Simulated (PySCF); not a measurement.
C5H13AlO (AlEt2(OMe))

```yaml
atoms:
  - { symbol: Al, position_ang: [0.0377, 0.3493, -0.1147] }
  - { symbol: C, position_ang: [1.9744, 0.0744, -0.3057] }
  - { symbol: C, position_ang: [2.5322, -1.2925, 0.0914] }
  - { symbol: H, position_ang: [2.4871, 0.8786, 0.2556] }
  - { symbol: H, position_ang: [2.2197, 0.2933, -1.3636] }
  - { symbol: H, position_ang: [3.6176, -1.3738, -0.0869] }
  - { symbol: H, position_ang: [2.3675, -1.5063, 1.1601] }
  - { symbol: H, position_ang: [2.0525, -2.1112, -0.4695] }
  - { symbol: C, position_ang: [-0.8259, 2.0794, -0.4294] }
  - { symbol: C, position_ang: [-2.3368, 2.1462, -0.2139] }
  - { symbol: H, position_ang: [-0.5690, 2.3867, -1.4619] }
  - { symbol: H, position_ang: [-0.3104, 2.8267, 0.2043] }
  - { symbol: H, position_ang: [-2.7471, 3.1485, -0.4230] }
  - { symbol: H, position_ang: [-2.8719, 1.4325, -0.8597] }
  - { symbol: H, position_ang: [-2.6111, 1.8917, 0.8220] }
  - { symbol: O, position_ang: [-0.9956, -0.9349, 0.3140] }
  - { symbol: C, position_ang: [-1.0262, -2.2720, 0.6675] }
  - { symbol: H, position_ang: [-0.2437, -2.5382, 1.4034] }
  - { symbol: H, position_ang: [-0.8865, -2.9346, -0.2076] }
  - { symbol: H, position_ang: [-2.0018, -2.5298, 1.1168] }
```

Geometry: PBE0-D3(BJ)/def2-SVP.

Level of theory: PBE0/pcSseg-1 Al:pcSseg-2, SCF density, gas phase, non-relativistic (PySCF).

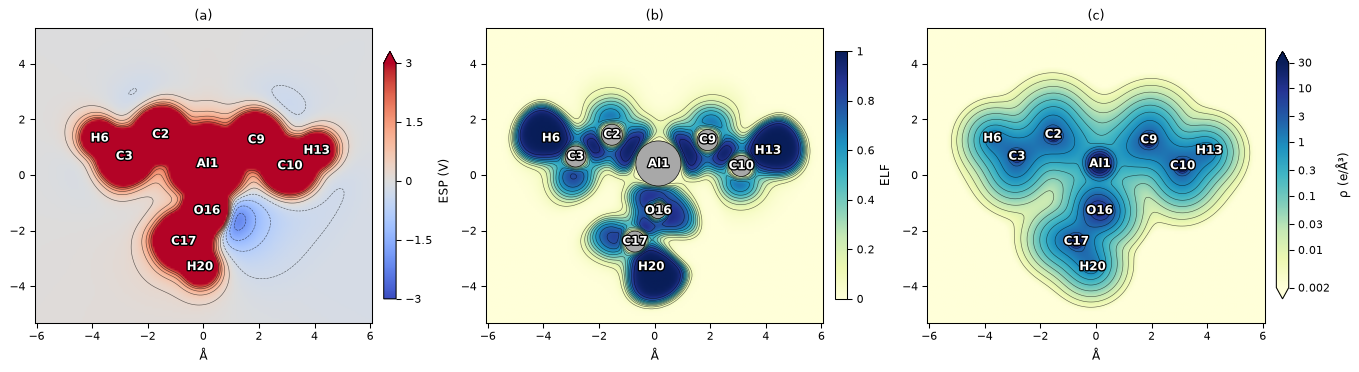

Figure 1. (a) electrostatic potential; (b) ELF; (c) total electron density on the plane of atoms Al1, C9 and C10. Grey discs cover the atomic cores in the ELF map.

Read the bonding off the picture.

- Atoms in the plane: Al, C, H and O.
- C–O (1.38 Å): ρ is about 2.1 e/Å³ halfway, with its minimum of 1.8 e/Å³ about 0.5 Å from C; the ELF peaks at about 0.90 between the atoms: a shared but strongly polarised pair.
- C–C (1.53 Å): ρ at the midpoint is about 1.6 e/Å³; the ELF peaks at about 0.95 between the atoms; a shared electron pair.
- Al–O (1.70 Å): ρ is about 0.86 e/Å³ halfway; the ELF peaks at about 0.85 in the valence shell of O, 0.6 Å from its nucleus, and is about 0.45 at the midpoint.
- C–Al (1.96 Å): the density is about 0.75 e/Å³ at the midpoint; the ELF peaks at about 0.95 between the atoms, as expected for a shared but strongly polarised pair.
- C–H (1.10 Å): the density is about 1.9 e/Å³ at the midpoint; the ELF climbs to about 1 towards the hydrogen, as it does in any bond to H; an ordinary covalent bond to hydrogen.
- The ELF also peaks beside O16, away from the bonds: lone-pair regions.
- In this plane, outside the dense part of the molecule, the potential is most negative (−2.1 V) near O16.

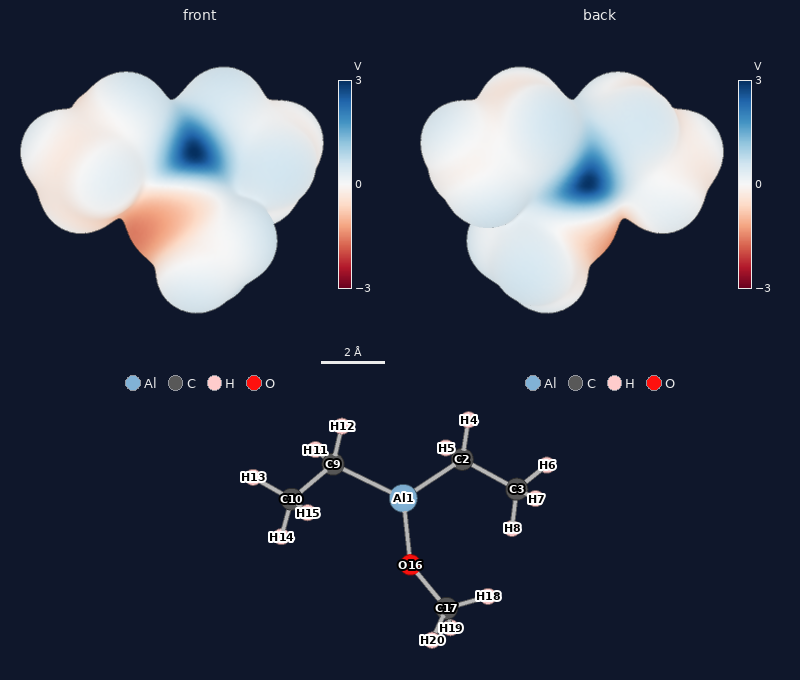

Figure 2. The electrostatic potential painted on the density surface at 0.002 e/bohr³, seen from the front and from behind; the colour scale runs from red (negative) to blue (positive). The bare structure is drawn below in the same view.

Describe the electrostatic potential map.

The most negative region (about −1.4 V) lies over O16, the most positive (about +2.8 V) over Al1. O16 is a likely acceptor of a hydrogen bond.

What dipole moment does the calculation give?

Its dipole moment is 0.88 D.

The PBE0/pcSseg-1 Al:pcSseg-2 NMR shielding run behind this (20 atoms in its input) needed 41 s of wall time on one thread of Arm Neoverse V1, with a peak memory of 1.1 GiB. The host was shared with other jobs, which can slow a run.
